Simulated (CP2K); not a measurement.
**CH6OS2Si (SMILES OC([SiH3])(S)S), step by step**

We compute a structure relaxation (PM3), then vibrational wavenumbers of CH6OS2Si. 

The calculation is run with CP2K 2026.2.

3 further runs of the same task are left out: 2 that didn't finish, 1 set aside as unsound or not needed.

### 1 The system as given

The species is CH6OS2Si (11 atoms), meant as a singlet with charge 0. As SMILES, `OC([SiH3])(S)S`. The shape comes from a force field and isn't a relaxed structure. This is one conformer, not always the lowest. The run starts from this shape.

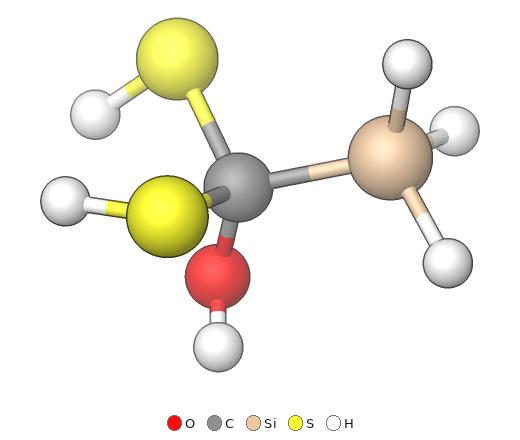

Viewed from a chosen angle; oxygen red, carbon grey, silicon light orange, sulfur yellow, hydrogen white.

### 2 A geometry optimisation at PM3 (run 1)

run.inp

```
&FORCE_EVAL
   METHOD QUICKSTEP
   &DFT
      &QS
         METHOD PM3
         EPS_DEFAULT 1.0E-10
         &SE
            &COULOMB
               CUTOFF [angstrom] 50
               RC_RANGE [angstrom] 0
            &END
            &EXCHANGE
               CUTOFF [angstrom] 50
               RC_RANGE [angstrom] 0
            &END
         &END
      &END
      &POISSON
         PERIODIC NONE
         POISSON_SOLVER ANALYTIC
      &END
      &SCF
         SCF_GUESS ATOMIC
         EPS_SCF 1.0E-07
         MAX_SCF 100
         ADDED_MOS 2
         &DIAGONALIZATION
            ALGORITHM STANDARD
         &END
         &MIXING
            METHOD DIRECT_P_MIXING
            ALPHA 0.4
         &END
      &END
      &PRINT
         &MOMENTS
            PERIODIC F
            REFERENCE COM
            MAX_MOMENT 1
         &END
         &MULLIKEN OFF
         &END
         &HIRSHFELD OFF
         &END
      &END
   &END
   &SUBSYS
      &CELL
         ABC 14.9 16 16.6
         PERIODIC NONE
      &END
      &COORD
         O     -0.984100     1.183500     0.152500
         C     -0.119500     0.189200    -0.207400
         Si     0.178200    -1.131500     1.087200
         S      1.556600     0.993100    -0.602500
         S     -0.735300    -0.655300    -1.717100
         H     -0.511200     1.873300     0.668200
         H      1.253200    -2.135100     0.675200
         H     -0.993400    -1.851600     1.463400
         H      0.712900    -0.485300     2.400200
         H      1.075200     1.529800    -1.728500
         H     -1.367200     0.432800    -2.170700
      &END
      &TOPOLOGY
         &CENTER_COORDINATES
         &END
      &END
   &END
&END
&MOTION
   &GEO_OPT
      OPTIMIZER BFGS
      MAX_ITER 100
      MAX_FORCE 1.0E-04
      RMS_FORCE 6.7E-05
   &END
   &PRINT
      &TRAJECTORY
         &EACH
            GEO_OPT 1
         &END
      &END
      &FORCES ON
         &EACH
            GEO_OPT 1
         &END
      &END
      &RESTART OFF
      &END
      &RESTART_HISTORY OFF
      &END
   &END
&END
&GLOBAL
   PROJECT_NAME run
   RUN_TYPE GEO_OPT
   PRINT_LEVEL LOW
&END
```

Run with:

```console
OMP_NUM_THREADS=1 cp2k.psmp -i run.inp -o run.out
```

What it wrote:

```text
CP2K| version string:                                       CP2K version 2026.2
[...]
 GLOBAL| Method name                                                        CP2K
[...]
 GLOBAL| Run type                                                        GEO_OPT
[...]
                             - Atoms:                                         11
[...]
                             - Spherical basis functions:                     26
[...]
 Number of electrons:                                                         32
[...]
     1 P_Mix/Diag. 0.40E+00    0.0     0.80090124       -28.8582221895 -2.89E+01
[...]
  *** SCF run converged in    22 steps ***
[...]
 ENERGY| Total FORCE_EVAL ( QS ) energy [hartree]            -34.852380681311807
[...]
 OPT| Step number                                                              0
[...]
 OPT| Total energy [hartree]                                      -34.8523806813
[...]
 OPT| Step number                                                             83
[...]
 OPT| Total energy [hartree]                                      -34.8718519769
[...]
 OPT| Step number                                                             84
[...]
 OPT| Total energy [hartree]                                      -34.8718521787
[...]
 ***                    GEOMETRY OPTIMIZATION COMPLETED                      ***
[...]
    10 DIIS/Diag.  0.65E-07    0.0     0.00000008       -34.8718521787 -9.24E-14
  *** SCF run converged in    10 steps ***
  Core-core repulsion energy [eV]:                           2222.86898396165907
  Core Hamiltonian energy [eV]:                             -1455.64809890897095
  Two-electron integral energy [eV]:                        -3432.26448095051728
  Electronic energy [eV]:                                   -3171.78033938422959
  Total energy [eV]:                                         -948.91135542257064
  Atomic reference energy [eV]:                               947.71608191937423
  Heat of formation [kcal/mol]:                               -27.56366397652527
[...]
 SE_DIPOLE| Moment [Debye]          0.94324291      -0.74717851      -1.02793490
 SE_DIPOLE| Derivative [a.u.]       0.00000000       0.00000000       0.00000000
 ENERGY| Total FORCE_EVAL ( QS ) energy [hartree]            -34.871852178658692
[...]
```

Wall time 2.6 s (1 thread of Intel Xeon 6975P-C (Granite Rapids), shared host); peak memory 0.19 GiB.

Steps, from the record of the run:

```tsv
step	energy from the first frame kept (eV)	largest force (eV/Å)
1	0.0000	1.2331
5	-0.2155	0.6916
9	-0.2624	0.1858
13	-0.2734	0.1453
17	-0.2816	0.0841
21	-0.2833	0.0234
25	-0.2838	0.0288
29	-0.2846	0.0343
33	-0.2861	0.0532
37	-0.2874	0.0566
41	-0.2893	0.0986
45	-0.2942	0.1176
49	-0.2965	0.0453
53	-0.3008	0.1046
57	-0.3069	0.1691
61	-0.3096	0.0415
65	-0.3106	0.0640
69	-0.3117	0.0229
73	-0.3120	0.0212
77	-0.3121	0.0496
81	-0.3125	0.0200
85	-0.3125	0.0052
```

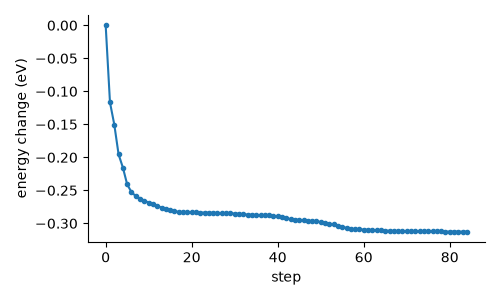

Energy along the run.

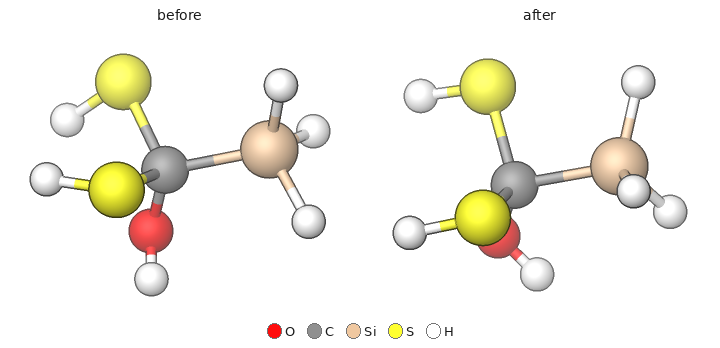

Before and after, at one scale.

After the run. Bond lengths: O1–C2 1.402 Å, C2–Si3 1.908 Å, C2–S4 1.833 Å, C2–S5 1.823 Å, O1–H6 0.950 Å, Si3–H7 1.499 Å, Si3–H8 1.494 Å, Si3–H9 1.500 Å, S4–H10 1.307 Å, S5–H11 1.307 Å. Some angles: O1–C2–Si3 119.5°, O1–C2–S4 114.3°, O1–C2–S5 110.9°, Si3–C2–S4 96.4°, Si3–C2–S5 98.5°, S4–C2–S5 115.9°, C2–O1–H6 106.9°, C2–Si3–H7 110.5°, C2–Si3–H8 108.6°, C2–Si3–H9 110.4°.

### 3 Vibrational wavenumbers at PM3 (run 2)

calc.py

```python
import numpy as np
from ase import Atoms
from ase.calculators.cp2k import CP2K
from ase.vibrations import Vibrations
from ase.thermochemistry import IdealGasThermo

atoms = Atoms(['O', 'C', 'Si', 'S', 'S', 'H', 'H', 'H', 'H', 'H', 'H'],
              positions=[(6.123769, 9.290028, 8.114743),
                         (7.200769, 8.418832, 7.901184),
                         (7.636092, 7.119809, 9.229131),
                         (8.839932, 9.238114, 7.873112),
                         (6.853929, 7.283709, 6.518000),
                         (6.074449, 9.444413, 9.050538),
                         (7.561327, 5.737233, 8.654760),
                         (6.657913, 7.241018, 10.351274),
                         (9.017478, 7.360625, 9.762737),
                         (8.694534, 10.176949, 6.976141),
                         (6.313299, 8.072345, 5.626414)])
atoms.set_cell([14.9, 16.4, 16.7])
atoms.center()
cp2k_input = """
&FORCE_EVAL
 METHOD Quickstep
 &DFT
  &QS
   METHOD PM3
   EPS_DEFAULT 1.0E-10
   &SE
    &COULOMB
     CUTOFF [angstrom] 50
     RC_RANGE [angstrom] 0
    &END COULOMB
    &EXCHANGE
     CUTOFF [angstrom] 50
     RC_RANGE [angstrom] 0
    &END EXCHANGE
   &END SE
  &END QS
  &POISSON
   PERIODIC NONE
   POISSON_SOLVER ANALYTIC
  &END POISSON
  &SCF
   SCF_GUESS ATOMIC
   EPS_SCF 1.0E-08
   MAX_SCF 100
   ADDED_MOS 2
   &DIAGONALIZATION
    ALGORITHM STANDARD
   &END DIAGONALIZATION
   &MIXING
    METHOD DIRECT_P_MIXING
    ALPHA 0.4
   &END MIXING
  &END SCF
  &PRINT
   &MOMENTS
    PERIODIC F
    REFERENCE COM
    MAX_MOMENT 1
   &END MOMENTS
   &MULLIKEN OFF
   &END MULLIKEN
   &HIRSHFELD OFF
   &END HIRSHFELD
  &END PRINT
 &END DFT
 &SUBSYS
 &END SUBSYS
&END FORCE_EVAL
"""
calculator = CP2K(command="cp2k.psmp -s", label="calc", inp=cp2k_input, basis_set=None, basis_set_file=None, potential_file=None, pseudo_potential=None, xc=None, cutoff=None, max_scf=None, charge=None, uks=False,
            force_eval_method=None, print_level="LOW", poisson_solver=None, stress_tensor=False)
atoms.calc = calculator
energy = atoms.get_potential_energy()
print(f"energy {energy:.6f} eV")
vib = Vibrations(atoms, delta=0.005)
vib.run()
vib.summary()
modes = vib.get_energies()[-27:]
thermo = IdealGasThermo(vib_energies=modes, potentialenergy=energy, atoms=atoms, geometry="nonlinear", symmetrynumber=1, spin=0, ignore_imag_modes=True)
thermo.get_gibbs_energy(temperature=500, pressure=101325.0)
```

Run with:

```console
OMP_NUM_THREADS=1 python calc.py
```

What it wrote:

```text
energy -948.911355 eV
---------------------
  #    meV     cm^-1
---------------------
  0    0.1i      1.0i
  1    0.0i      0.4i
  2    0.0i      0.0i
  3    0.0       0.1
  4    0.2       1.6
  5    0.3       2.7
  6    7.3      59.3
  7   16.8     135.4
  8   20.0     161.4
  9   22.6     182.4
 10   29.9     240.9
 11   30.7     248.0
 12   36.2     291.6
 13   40.5     326.6
 14   44.8     361.0
 15   63.6     512.6
 16   66.7     537.6
 17   67.5     544.8
 18   83.2     671.2
 19  100.2     808.1
 20  101.1     815.7
 21  106.0     854.9
 22  107.6     867.5
 23  111.3     897.8
 24  116.2     937.1
 25  151.3    1220.1
 26  165.2    1332.2
 27  209.6    1690.5
 28  209.7    1691.5
 29  237.7    1917.0
 30  239.2    1929.5
 31  240.9    1942.8
 32  480.1    3872.0
---------------------
Zero-point energy: 1.553 eV
Enthalpy components at T = 500.00 K:
===============================
Enthalpy components at T = 500.00 K:
===============================
E_pot               -948.911 eV
E_ZPE                  1.553 eV
Cv_trans (0->T)        0.065 eV
Cv_rot (0->T)          0.065 eV
Cv_vib (0->T)          0.421 eV
-------------------------------
U                   -946.809 eV
===============================
(C_v -> C_p)           0.043 eV
-------------------------------
H                   -946.766 eV
===============================

Entropy components at T = 500.00 K and P = 101325.0 Pa:
=================================================
{"":15s}{"S":13s}     {"T*S:13s}
S_trans (1 bar)    0.0018650 eV/K        0.932 eV
S_rot              0.0012790 eV/K        0.639 eV
S_elec             0.0000000 eV/K        0.000 eV
S_vib              0.0016364 eV/K        0.818 eV
S (1 bar -> P)    -0.0000011 eV/K       -0.001 eV
-------------------------------------------------
S                  0.0047792 eV/K        2.390 eV
=================================================

Free energy components at T = 500.00 K and P = 101325.0 Pa:
=======================
    H       -946.766 eV
 -T*S         -2.390 eV
-----------------------
    G       -949.155 eV
=======================
```

calc.out:

```text
CP2K| version string:                                       CP2K version 2026.2
 CP2K| Input file name                                                  calc.inp

[... 116 lines left out ...]
  *** SCF run converged in    29 steps ***
[... 54 lines left out ...]
  *** SCF run converged in    22 steps ***
[... 56 lines left out ...]
  *** SCF run converged in    24 steps ***
[... 50 lines left out ...]
  *** SCF run converged in    18 steps ***
[... 56 lines left out ...]
  *** SCF run converged in    24 steps ***
[... 57 lines left out ...]
  *** SCF run converged in    25 steps ***
[... 53 lines left out ...]
  *** SCF run converged in    21 steps ***
[... 6 lines left out ...]
  Total energy [eV]:                                         -948.91063128767428

  Atomic reference energy [eV]:                               947.71608191937423
  Heat of formation [kcal/mol]:                               -27.54696502778931

 SE_DIPOLE| Dipole type                                             non-periodic
 SE_DIPOLE| Moment [a.u.]           0.37037285      -0.29324654      -0.40205456
 SE_DIPOLE| Moment [Debye]          0.94139381      -0.74535829      -1.02192067
 SE_DIPOLE| Derivative [a.u.]       0.00000000       0.00000000       0.00000000

 ENERGY| Total FORCE_EVAL ( QS ) energy [hartree]            -34.871825567189688

 Extrapolation method: ASPC

 Number of electrons:                                                         32
 Number of occupied orbitals:                                                 16
 Number of molecular orbitals:                                                18

 Number of orbital functions:                                                 26
 Number of independent orbital functions:                                     26

 SCF WA
```

Run time: 3.6 s. Hardware: 1 thread of Intel Xeon 6975P-C (Granite Rapids), shared host; peak memory 0.18 GiB.

### 4 Results

| quantity | value |
| --- | --- |
| run 1, PM3: total energy at the end | -34.87185 Eh |
| run 1, PM3: dipole moment | 1.58 D |
| run 1, PM3: heat of formation | -27.6 kcal/mol |
| run 2, PM3: lowest harmonic wavenumber | 59 cm⁻¹ |
| run 2, PM3: highest harmonic wavenumber | 3872 cm⁻¹ |
| run 2, PM3: zero-point energy | 149.8 kJ/mol |
| run 2, PM3: ideal-gas entropy at 500 K (symmetry number 1 as used) | 110.2 cal/(mol K) |

The optimisation (run 1, PM3) took 84 steps. All 27 modes (run 2, PM3) are real, so the shape is a minimum at this level.
